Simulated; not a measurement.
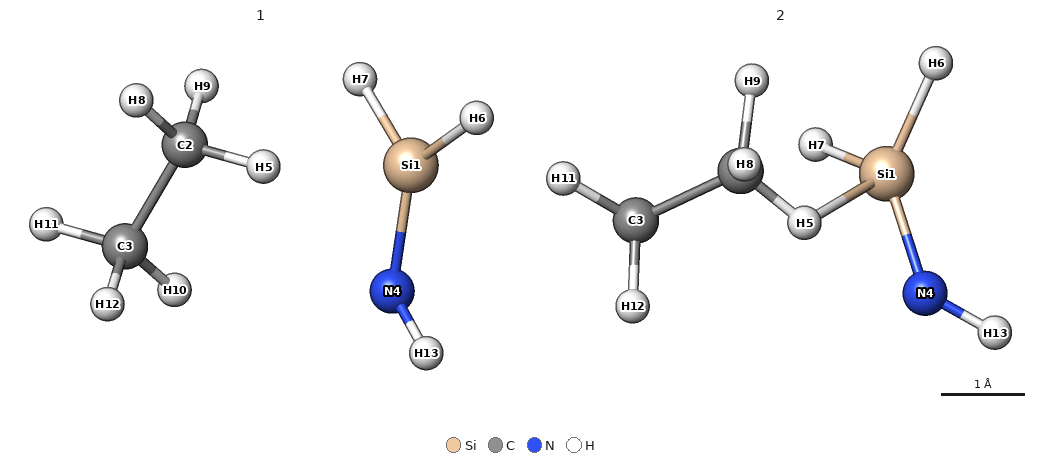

Two geometries of C₂H₉NSi (started from a transition state, displaced along its imaginary mode), drawn at one scale. One is the start of a relaxation, the other its converged end. A ball-and-stick model, seen at a tilt.

The calculation used an electronic-structure code, RKS PBE0-D4/def2-TZVP. Settings: force threshold 0.005 eV/Å; at most 200 steps.

> Which of the two is the end point?

Structure 1 is the relaxed one. The largest move after the best rigid fit is that of H8, 1.32 Å. By element the largest moves are H 1.32 Å, N 1.24 Å, Si 0.65 Å, C 0.59 Å. Near-neighbour distances that change, for instance: Si1–H5 1.705 → 3.019 Å, Si1–C2 2.231 → 3.378 Å, C2–H5 1.001 → 1.095 Å, Si1–H7 1.532 → 1.476 Å. Bonds break, among them: Si1–H5 (1.71 → 3.02 Å). Among the angles between lasting bonds that change: Si1–N4–H13 134.6° → 121.0°, H5–C2–H9 118.2° → 108.3°, H5–C2–H8 97.1° → 106.9°. Among other motions, groups turn about Si1–N4 by about 60°. After 50 accepted moves (57 points after the start) the energy has fallen by 131.4 kJ/mol. Largest force component: 6 eV/Å at the start, 0.0046 eV/Å at the end. The line search rejected the trial steps at points 12, 25, 27, 31, 35, 42, 55 of the run, counted from 0. The forces were under the threshold at step 16 (counted from 0), but the run went on from there.

The PBE0-D4/def2-TZVP run behind this (13 atoms in its input) took 2 min of wall time on 4 threads of Arm Neoverse V2. Launch command: `dft run in.yaml --threads 4 --pin off --events-out ev --progress --plain --max-ram 9574MiB`. The host was shared, so the time is rough. The program was a development build.
